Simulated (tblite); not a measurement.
# Geometry relaxation of C2H16N2O2Si5 (part 1 of 2)

System: C2H16N2O2Si5, SMILES C=C[SiH2]N[Si@@H](N[SiH2]O[SiH3])O[SiH3].
Method: GFN2-xTB geometry optimisation, gas phase (tblite 0.8.0).

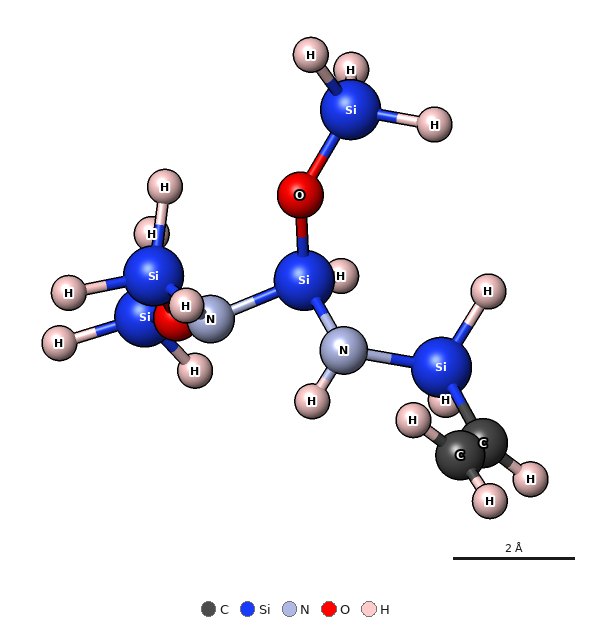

Figure 1. The structure as given in the input (ball-and-stick view, seen at a tilt).

The input
```
{"job": {"xc": "GFN2-xTB", "basis": "xTB", "kind": "relax"}, "charge": 0, "multiplicity": 1}
C     -4.458600    -0.060000    -1.749600
C     -3.847800    -1.114500    -1.230700
Si    -2.314100    -1.107700    -0.193600
N     -1.381500     0.233100    -0.649900
Si     0.009800     0.295100     0.292200
N      0.995000     0.939300    -0.907000
Si     2.620700     0.872900    -0.456600
O      3.166500    -0.655100    -0.720800
Si     4.593300    -1.492300    -0.680500
O     -0.199800     1.457800     1.422600
Si    -0.571100     1.582300     3.021100
H     -4.105300     0.954400    -1.605600
H     -5.372700    -0.179100    -2.333000
H     -4.239900    -2.113400    -1.391600
H     -2.684700    -1.005500     1.238400
H     -1.566000    -2.343600    -0.450400
H     -1.075800     0.104300    -1.597400
H      0.484300    -1.007200     0.801800
H      0.724800     1.913100    -1.000400
H      2.827500     1.273900     0.962400
H      3.340300     1.820300    -1.323600
H      5.549700    -0.881100    -1.632200
H      4.359800    -2.899500    -1.032500
H      5.146900    -1.430700     0.687500
H      0.445900     0.852200     3.821400
H     -0.562400     3.009700     3.433100
H     -1.904900     1.007900     3.287100
```

The first line tells a small driver script what to run in tblite; the rest is the geometry in Å.

Run as:
```bash
OMP_NUM_THREADS=1 python <driver script> task.json out
```

The program's output
```
step      E/eV     max force
  0    -961.04169    1.864
  1    -961.18855    0.803
  2    -961.28199    0.776
  3    -961.37303    0.797
  4    -961.46162    0.622
  5    -961.56120    0.616
  6    -961.65234    0.605
  7    -961.71266    0.545
  8    -961.74606    0.362
  9    -961.77334    0.414
 10    -961.80388    0.331
 11    -961.83300    0.375
 12    -961.85147    0.260
 13    -961.86729    0.344
 14    -961.88012    0.338
 15    -961.89152    0.223
 16    -961.90020    0.196
 17    -961.90649    0.203
 18    -961.91212    0.265
 19    -961.91672    0.244
 20    -961.92043    0.155
 21    -961.92386    0.160
 22    -961.92893    0.160
 23    -961.93223    0.143
 24    -961.93591    0.133
 25    -961.93921    0.113
 26    -961.94333    0.183
 27    -961.94800    0.193
 28    -961.95267    0.160
 29    -961.95667    0.170
 30    -961.96041    0.136
 31    -961.96412    0.171
 32    -961.96739    0.129
 33    -961.96989    0.125
 34    -961.97213    0.131
 35    -961.97486    0.127
 36    -961.97817    0.148
 37    -961.98163    0.149
 38    -961.98496    0.112
 39    -961.98815    0.133
 40    -961.99119    0.155
 41    -961.99374    0.111
 42    -961.99582    0.083
 43    -961.99738    0.097
 44    -961.99922    0.124
 45    -962.00149    0.101
 46    -962.00364    0.092
 47    -962.00561    0.088
 48    -962.00787    0.129
 49    -962.01060    0.144
 50    -962.01369    0.122
 51    -962.01639    0.107
 52    -962.01963    0.130
 53    -962.02431    0.166
 54    -962.03233    0.224
 55    -962.04044    0.210
 56    -962.04649    0.138
 57    -962.04853    0.262
 58    -962.05486    0.209
 59    -962.05840    0.146
 60    -962.06658    0.144
 61    -962.07026    0.181
 62    -962.07460    0.113
 63    -962.07805    0.107
 64    -962.08207    0.174
 65    -962.08574    0.147
 66    -962.08985    0.151
 67    -962.09343    0.120
 68    -962.09667    0.153
 69    -962.09940    0.113
 70    -962.10234    0.107
 71    -962.10458    0.130
 72    -962.10708    0.111
 73    -962.10944    0.101
 74    -962.11142    0.078
 75    -962.11287    0.121
 76    -962.11404    0.087
 77    -962.11533    0.076
 78    -962.11682    0.074
 79    -962.11833    0.081
 80    -962.11999    0.085
 81    -962.12182    0.118
 82    -962.12368    0.111
 83    -962.12540    0.087
 84    -962.12693    0.113
 85    -962.12842    0.090
 86    -962.12997    0.082
 87    -962.13129    0.076
 88    -962.13264    0.074
 89    -962.13392    0.073
 90    -962.13502    0.075
 91    -962.13588    0.059
 92    -962.13652    0.050
 93    -962.13700    0.048
 94    -962.13739    0.051
 95    -962.13781    0.040
 96    -962.13828    0.046
 97    -962.13873    0.044
 98    -962.13907    0.046
 99    -962.13934    0.045
100    -962.13963    0.042
101    -962.13998    0.044
102    -962.14038    0.042
103    -962.14078    0.048
104    -962.14115    0.042
105    -962.14152    0.061
106    -962.14190    0.058
107    -962.14227    0.057
108    -962.14261    0.033
109    -962.14261    0.033
110    -962.14276    0.028
111    -962.14304    0.026
112    -962.14313    0.028
113    -962.14332    0.027
114    -962.14348    0.032
115    -962.14367    0.028
116    -962.14386    0.030
117    -962.14403    0.033
118    -962.14420    0.032
119    -962.14439    0.038
120    -962.14462    0.035
121    -962.14489    0.038
122    -962.14520    0.038
123    -962.14556    0.047
124    -962.14592    0.040
125    -962.14624    0.029
126    -962.14653    0.031
127    -962.14684    0.042
128    -962.14726    0.047
129    -962.14773    0.056
130    -962.14815    0.051
131    -962.14850    0.036
132    -962.14884    0.041
133    -962.14927    0.048
134    -962.14980    0.052
135    -962.15036    0.050
136    -962.15081    0.049
137    -962.15117    0.049
138    -962.15157    0.042
139    -962.15205    0.054
140    -962.15253    0.064
141    -962.15295    0.053
142    -962.15332    0.048
143    -962.15375    0.047
144    -962.15431    0.047
145    -962.15492    0.049
146    -962.15540    0.036
147    -962.15573    0.037
148    -962.15607    0.040
149    -962.15645    0.047
150    -962.15666    0.057
151    -962.15699    0.026
152    -962.15717    0.024
153    -962.15743    0.027
154    -962.15767    0.039
155    -962.15810    0.046
156    -962.15855    0.044
157    -962.15907    0.044
158    -962.15953    0.034
159    -962.15996    0.037
160    -962.16032    0.040
161    -962.16065    0.039
162    -962.16100    0.039
163    -962.16136    0.043
164    -962.16168    0.031
165    -962.16189    0.034
166    -962.16205    0.036
167    -962.16222    0.031
168    -962.16241    0.030
169    -962.16258    0.026
170    -962.16273    0.030
171    -962.16287    0.027
172    -962.16302    0.027
173    -962.16313    0.028
174    -962.16327    0.030
175    -962.16341    0.024
176    -962.16354    0.025
177    -962.16364    0.021
178    -962.16374    0.028
179    -962.16385    0.029
180    -962.16397    0.022
181    -962.16408    0.023
182    -962.16417    0.019
183    -962.16427    0.021
184    -962.16438    0.024
185    -962.16450    0.022
186    -962.16461    0.024
187    -962.16472    0.028
188    -962.16486    0.034
189    -962.16502    0.037
190    -962.16517    0.025
191    -962.16532    0.029
192    -962.16551    0.034
193    -962.16577    0.035
194    -962.16604    0.031
195    -962.16626    0.031
196    -962.16643    0.031
197    -962.16660    0.036
198    -962.16683    0.041
199    -962.16710    0.030
200    -962.16733    0.037
201    -962.16749    0.031
202    -962.16766    0.033
203    -962.16787    0.031
204    -962.16812    0.024
205    -962.16830    0.024
206    -962.16843    0.023
207    -962.16854    0.021
208    -962.16865    0.017
209    -962.16876    0.025
210    -962.16888    0.029
211    -962.16900    0.021
212    -962.16910    0.021
213    -962.16918    0.020
214    -962.16926    0.017
215    -962.16937    0.024
216    -962.16957    0.032
217    -962.16985    0.039
218    -962.17016    0.037
219    -962.17042    0.026
220    -962.17061    0.026
221    -962.17082    0.029
222    -962.17115    0.033
223    -962.17165    0.044
224    -962.17226    0.055
225    -962.17250    0.069
226    -962.17327    0.055
227    -962.17371    0.045
228    -962.17438    0.044
229    -962.17496    0.058
230    -962.17564    0.068
231    -962.17633    0.073
232    -962.17735    0.064
233    -962.17850    0.064
234    -962.17905    0.114
235    -962.17997    0.063
236    -962.18059    0.047
237    -962.18206    0.063
238    -962.18258    0.058
239    -962.18320    0.053
240    -962.18353    0.043
241    -962.18399    0.045
242    -962.18465    0.071
243    -962.18543    0.118
244    -962.18592    0.084
245    -962.18667    0.048
246    -962.18720    0.036
247    -962.18766    0.052
248    -962.18832    0.069
249    -962.18901    0.076
250    -962.18969    0.074
251    -962.19046    0.072
252    -962.19119    0.064
253    -962.19205    0.076
254    -962.19264    0.096
255    -962.19332    0.086
256    -962.19416    0.066
257    -962.19489    0.064
258    -962.19564    0.055
259    -962.19659    0.079
260    -962.19752    0.064
261    -962.19825    0.078
262    -962.19878    0.055
263    -962.19967    0.086
264    -962.20072    0.109
265    -962.20215    0.065
266    -962.20298    0.057
267    -962.20410    0.063
268    -962.20480    0.071
269    -962.20568    0.093
270    -962.20658    0.064
271    -962.20784    0.057
272    -962.20876    0.063
273    -962.20942    0.061
274    -962.21050    0.066
275    -962.21152    0.070
276    -962.21254    0.069
277    -962.21334    0.056
278    -962.21419    0.087
279    -962.21492    0.078
280    -962.21620    0.053
281    -962.21684    0.051
282    -962.21769    0.052
283    -962.21814    0.053
284    -962.21862    0.044
285    -962.21915    0.055
286    -962.21984    0.058
287    -962.22062    0.060
288    -962.22148    0.070
289    -962.22240    0.054
290    -962.22322    0.056
291    -962.22397    0.052
292    -962.22469    0.063
293    -962.22560    0.069
294    -962.22675    0.088
295    -962.22803    0.094
296    -962.22915    0.065
297    -962.23008    0.070
298    -962.23104    0.068
299    -962.23230    0.076
300    -962.23389    0.079
301    -962.23518    0.072
302    -962.23620    0.064
303    -962.23702    0.054
304    -962.23767    0.060
305    -962.23843    0.069
306    -962.23918    0.063
307    -962.24023    0.050
308    -962.24060    0.042
309    -962.24122    0.042
310    -962.24161    0.041
311    -962.24205    0.045
312    -962.24239    0.040
313    -962.24267    0.041
314    -962.24291    0.047
315    -962.24315    0.047
316    -962.24336    0.036
317    -962.24356    0.036
318    -962.24374    0.039
319    -962.24392    0.046
320    -962.24410    0.038
321    -962.24423    0.023
322    -962.24433    0.024
323    -962.24444    0.023
324    -962.24458    0.030
325    -962.24473    0.024
326    -962.24486    0.019
327    -962.24496    0.028
328    -962.24506    0.031
329    -962.24519    0.030
330    -962.24532    0.024
331    -962.24540    0.019
332    -962.24546    0.013
333    -962.24551    0.018
334    -962.24557    0.020
335    -962.24563    0.021
336    -962.24570    0.021
337    -962.24575    0.016
338    -962.24580    0.014
339    -962.24584    0.015
340    -962.24589    0.018
341    -962.24592    0.017
342    -962.24596    0.018
343    -962.24600    0.018
344    -962.24604    0.013
345    -962.24607    0.013
346    -962.24612    0.021
347    -962.24616    0.025
348    -962.24621    0.023
349    -962.24627    0.019
350    -962.24633    0.020
351    -962.24639    0.023
352    -962.24646    0.022
353    -962.24654    0.023
354    -962.24664    0.026
355    -962.24675    0.028
356    -962.24688    0.033
357    -962.24700    0.027
358    -962.24711    0.022
359    -962.24723    0.024
360    -962.24738    0.034
361    -962.24755    0.042
362    -962.24771    0.033
363    -962.24785    0.023
364    -962.24800    0.021
365    -962.24816    0.026
366    -962.24833    0.028
367    -962.24848    0.029
368    -962.24859    0.022
369    -962.24868    0.021
370    -962.24881    0.030
371    -962.24898    0.035
372    -962.24917    0.045
373    -962.24934    0.028
374    -962.24947    0.026
375    -962.24956    0.026
376    -962.24968    0.039
377    -962.24983    0.043
378    -962.24995    0.030
379    -962.25003    0.018
380    -962.25009    0.018
381    -962.25014    0.022
382    -962.25020    0.024
383    -962.25026    0.015
384    -962.25029    0.014
385    -962.25033    0.019
386    -962.25038    0.026
387    -962.25045    0.028
388    -962.25053    0.018
389    -962.25059    0.014
390    -962.25064    0.015
391    -962.25070    0.024
392    -962.25079    0.029
393    -962.25094    0.029
394    -962.25110    0.028
395    -962.25122    0.023
396    -962.25132    0.024
397    -962.25144    0.024
398    -962.25158    0.028
399    -962.25171    0.027
400    -962.25185    0.029
401    -962.25199    0.025
402    -962.25213    0.027
403    -962.25227    0.028
404    -962.25243    0.031
405    -962.25257    0.030
406    -962.25271    0.040
407    -962.25286    0.039
408    -962.25307    0.028
409    -962.25326    0.034
410    -962.25359    0.042
411    -962.25394    0.041
412    -962.25428    0.043
413    -962.25460    0.032
414    -962.25484    0.056
415    -962.25523    0.042
416    -962.25555    0.036
417    -962.25606    0.057
418    -962.25626    0.050
419    -962.25690    0.060
420    -962.25737    0.043
421    -962.25755    0.045
422    -962.25763    0.024
423    -962.25774    0.019
424    -962.25789    0.033
425    -962.25802    0.037
426    -962.25817    0.030
427    -962.25830    0.026
428    -962.25843    0.025
429    -962.25854    0.020
430    -962.25863    0.016
431    -962.25870    0.017
432    -962.25877    0.019
433    -962.25883    0.028
434    -962.25890    0.023
435    -962.25898    0.024
436    -962.25905    0.017
437    -962.25911    0.018
438    -962.25919    0.024
439    -962.25927    0.023
440    -962.25935    0.018
441    -962.25940    0.016
442    -962.25946    0.017
443    -962.25952    0.021
444    -962.25958    0.020
445    -962.25964    0.016
446    -962.25970    0.014
447    -962.25975    0.014
448    -962.25980    0.013
449    -962.25985    0.015
450    -962.25991    0.017
451    -962.25997    0.022
452    -962.26004    0.024
453    -962.26010    0.025
454    -962.26015    0.021
455    -962.26019    0.011
456    -962.26022    0.009
457    -962.26024    0.014
458    -962.26028    0.018
459    -962.26031    0.015
460    -962.26033    0.008
461    -962.26035    0.007
462    -962.26036    0.010
463    -962.26038    0.010
464    -962.26039    0.007
465    -962.26040    0.008
466    -962.26042    0.008
467    -962.26043    0.008
468    -962.26045    0.009
469    -962.26046    0.010
470    -962.26048    0.009
471    -962.26049    0.010
472    -962.26051    0.008
473    -962.26053    0.007
474    -962.26056    0.011
475    -962.26059    0.013
476    -962.26062    0.013
477    -962.26065    0.012
478    -962.26069    0.013
479    -962.26074    0.014
480    -962.26078    0.017
481    -962.26083    0.016
482    -962.26089    0.013
483    -962.26094    0.017
484    -962.26100    0.016
485    -962.26104    0.014
486    -962.26108    0.009
487    -962.26110    0.008
488    -962.26114    0.010
489    -962.26118    0.011
490    -962.26120    0.009
491    -962.26122    0.010
492    -962.26123    0.008
493    -962.26125    0.008
494    -962.26126    0.008
495    -962.26127    0.005
496    -962.26128    0.006
497    -962.26129    0.006
498    -962.26130    0.008
499    -962.26131    0.007
500    -962.26132    0.007
501    -962.26133    0.008
502    -962.26135    0.010
503    -962.26136    0.008
504    -962.26137    0.007
505    -962.26138    0.008
506    -962.26139    0.009
507    -962.26140    0.009
508    -962.26141    0.006
509    -962.26143    0.008
510    -962.26144    0.012
511    -962.26146    0.017
512    -962.26148    0.017
513    -962.26150    0.009
514    -962.26152    0.008
515    -962.26153    0.009
516    -962.26155    0.015
517    -962.26157    0.016
518    -962.26159    0.013
519    -962.26161    0.008
520    -962.26162    0.007
521    -962.26163    0.008
522    -962.26165    0.011
523    -962.26168    0.012
524    -962.26171    0.012
525    -962.26173    0.010
526    -962.26175    0.011
527    -962.26177    0.014
528    -962.26180    0.013
529    -962.26183    0.010
530    -962.26184    0.007
531    -962.26185    0.008
532    -962.26187    0.010
533    -962.26188    0.009
534    -962.26189    0.006
535    -962.26190    0.005
536    -962.26191    0.007
537    -962.26192    0.009
538    -962.26193    0.007
539    -962.26193    0.006
540    -962.26194    0.006
541    -962.26195    0.008
542    -962.26195    0.010
543    -962.26196    0.008
544    -962.26196    0.005
545    -962.26197    0.005
546    -962.26197    0.005
547    -962.26198    0.008
548    -962.26198    0.006
549    -962.26199    0.005
550    -962.26199    0.006
551    -962.26200    0.006
552    -962.26200    0.006
553    -962.26201    0.005
554    -962.26201    0.005
555    -962.26202    0.006
556    -962.26202    0.006
557    -962.26202    0.005
558    -962.26203    0.005
559    -962.26203    0.005
560    -962.26204    0.006
561    -962.26204    0.006
562    -962.26205    0.005
563    -962.26205    0.006
564    -962.26205    0.005
565    -962.26206    0.006
566    -962.26206    0.005
567    -962.26206    0.006
568    -962.26207    0.006
569    -962.26207    0.005
570    -962.26208    0.005
571    -962.26208    0.004
572    -962.26208    0.004
573    -962.26209    0.006
574    -962.26209    0.007
575    -962.26210    0.006
576    -962.26210    0.005
577    -962.26211    0.005
578    -962.26211    0.006
579    -962.26212    0.008
580    -962.26213    0.009
581    -962.26214    0.007
582    -962.26215    0.005
583    -962.26215    0.009
584    -962.26217    0.013
585    -962.26218    0.013
586    -962.26220    0.009
587    -962.26221    0.006
588    -962.26222    0.006
589    -962.26222    0.007
590    -962.26223    0.008
591    -962.26224    0.007
592    -962.26225    0.004
593    -962.26225    0.006
594    -962.26226    0.008
595    -962.26226    0.006
596    -962.26227    0.006
597    -962.26227    0.005
598    -962.26228    0.005
599    -962.26228    0.005
600    -962.26228    0.004
```

Trajectory as extended XYZ (Å, eV, eV/Å), 12 frames, from step=0 to step=600
```
27
Properties=species:S:1:pos:R:3:forces:R:3 step=0 energy=-961.04169
C    -4.4586   -0.0600   -1.7496   -0.3920  -0.1750  -0.1380
C    -3.8478   -1.1145   -1.2307   -0.2780  -0.0720  -0.2680
Si   -2.3141   -1.1077   -0.1936   -0.8040  -0.7240   0.7360
N    -1.3815    0.2331   -0.6499   -0.9110  -0.0710  -0.4480
Si    0.0098    0.2951    0.2922    0.1310  -0.2300   1.7530
N     0.9950    0.9393   -0.9070    0.7680   1.1120  -0.7550
Si    2.6207    0.8729   -0.4566    1.8470  -0.1520   0.2010
O     3.1665   -0.6551   -0.7208    0.4210   0.2640   0.2100
Si    4.5933   -1.4923   -0.6805   -0.1550   0.3720   0.0580
O    -0.1998    1.4578    1.4226   -0.1110  -0.4560   0.6890
Si   -0.5711    1.5823    3.0211    0.0600  -0.0090   0.1570
H    -4.1053    0.9544   -1.6056    0.0110  -0.2900  -0.0170
H    -5.3727   -0.1791   -2.3330    0.2580   0.1730   0.1220
H    -4.2399   -2.1134   -1.3916   -0.2430   0.1930  -0.1210
H    -2.6847   -1.0055    1.2384    0.1750  -0.0060  -0.2690
H    -1.5660   -2.3436   -0.4504   -0.0720  -0.1930   0.1190
H    -1.0758    0.1043   -1.5974   -0.2260   0.3290  -0.4830
H     0.4843   -1.0072    0.8018   -0.0340   0.4810   0.0810
H     0.7248    1.9131   -1.0004    0.0820  -0.1780  -0.4360
H     2.8275    1.2739    0.9624    0.1120  -0.2820  -0.3660
H     3.3403    1.8203   -1.3236   -0.0430  -0.1770   0.0580
H     5.5497   -0.8811   -1.6322   -0.2820  -0.0710   0.2010
H     4.3598   -2.8995   -1.0325   -0.2650   0.2440  -0.0210
H     5.1469   -1.4307    0.6875   -0.1360   0.0640  -0.2030
H     0.4459    0.8522    3.8214   -0.1970   0.1400  -0.2800
H    -0.5624    3.0097    3.4331    0.0700  -0.3400  -0.4220
H    -1.9049    1.0079    3.2871    0.2160   0.0560  -0.1590
27
Properties=species:S:1:pos:R:3:forces:R:3 step=54 energy=-962.03233
C    -4.4323   -0.0036   -1.8264    0.0760  -0.0150  -0.0310
C    -4.0048   -1.1223   -1.2648    0.0370   0.0280   0.0060
Si   -2.5235   -1.2890   -0.1082    0.0580  -0.1070  -0.0960
N    -1.2804   -0.1889   -0.5880    0.0060  -0.0750   0.1730
Si    0.1883    0.0447    0.2930    0.0360   0.0860  -0.1490
N     1.2381    0.9951   -0.6992    0.0280   0.0190   0.0260
Si    2.9185    1.3196   -0.4609   -0.1150  -0.1150  -0.0090
O     3.7364   -0.0735   -0.4695   -0.0030   0.0580   0.0120
Si    4.5858   -1.4397   -0.6299   -0.0030   0.1090   0.0290
O    -0.1488    0.8286    1.6675    0.0110   0.0060   0.0720
Si   -0.6114    1.4482    3.0816   -0.0240  -0.0080   0.1150
H    -3.9049    0.9262   -1.7023    0.0300   0.0830   0.0720
H    -5.3106    0.0445   -2.4484   -0.0770  -0.0240  -0.0750
H    -4.5685   -2.0290   -1.4467   -0.0380   0.0110   0.0440
H    -2.9022   -0.9514    1.2691    0.0130  -0.0700  -0.0140
H    -2.0775   -2.7014   -0.2243   -0.0060   0.2010   0.0990
H    -1.3319    0.1994   -1.5109   -0.0020  -0.0040  -0.1160
H     0.7954   -1.2084    0.6901    0.0920  -0.0900  -0.0190
H     0.7716    1.7044   -1.2383   -0.0510  -0.0120  -0.0530
H     3.2146    1.9105    0.8406    0.0280   0.0410   0.0100
H     3.3305    2.1260   -1.6163   -0.0020  -0.0730   0.0880
H     5.6241   -1.1902   -1.6309   -0.0040   0.0040  -0.0350
H     3.6532   -2.4750   -1.0608   -0.0190  -0.0600   0.0110
H     5.2086   -1.7141    0.6688   -0.0770  -0.0020  -0.0240
H     0.3273    0.9812    4.1096   -0.0370  -0.0120  -0.0740
H    -0.5416    2.9066    2.9570   -0.0320  -0.0210  -0.0340
H    -1.9740    0.9778    3.3607    0.0740   0.0420  -0.0270
```

The GFN2-xTB geometry optimisation behind this (27 atoms in its input) took 9.9 s of wall time on one thread of Arm Neoverse V1. The host was shared with other jobs.
